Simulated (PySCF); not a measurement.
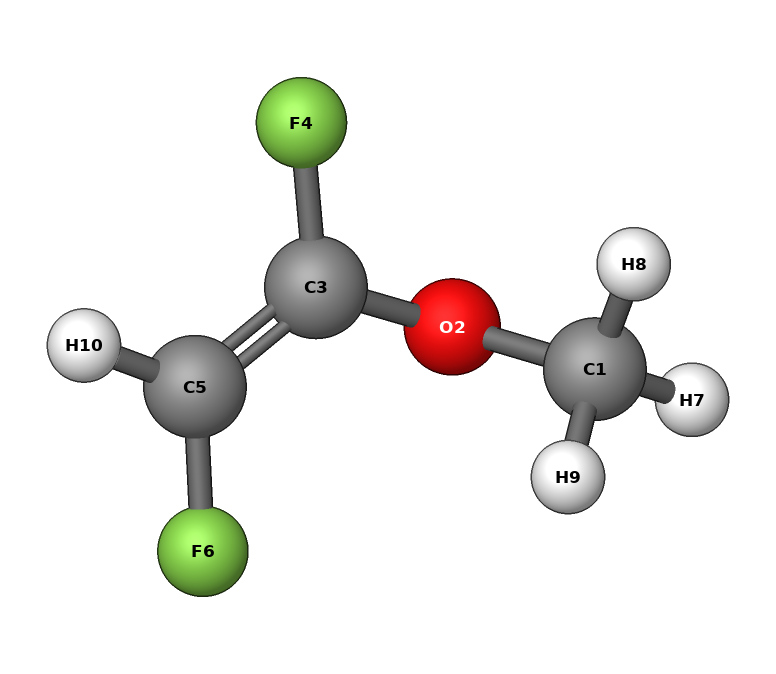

The questions are on isotropic NMR shieldings of the F atoms. Geometry: an image of a reaction path computed with GFN2-xTB, not a minimum. Method: GIAO PBE0/pcSseg-1 NMR shielding, non-relativistic, gas phase (PySCF 2.14.0).

Give the isotropic NMR shieldings of the F atoms atom by atom.

```tsv
atom	σ (ppm)
F4	302.7
F6	377.3
```

Run time: the PBE0/pcSseg-1 NMR shielding run behind this (10 atoms in its input) took 5.8 s (wall time) on one thread of AMD EPYC 9R14, with a peak memory of 0.58 GiB. The host was shared, so the time is rough.
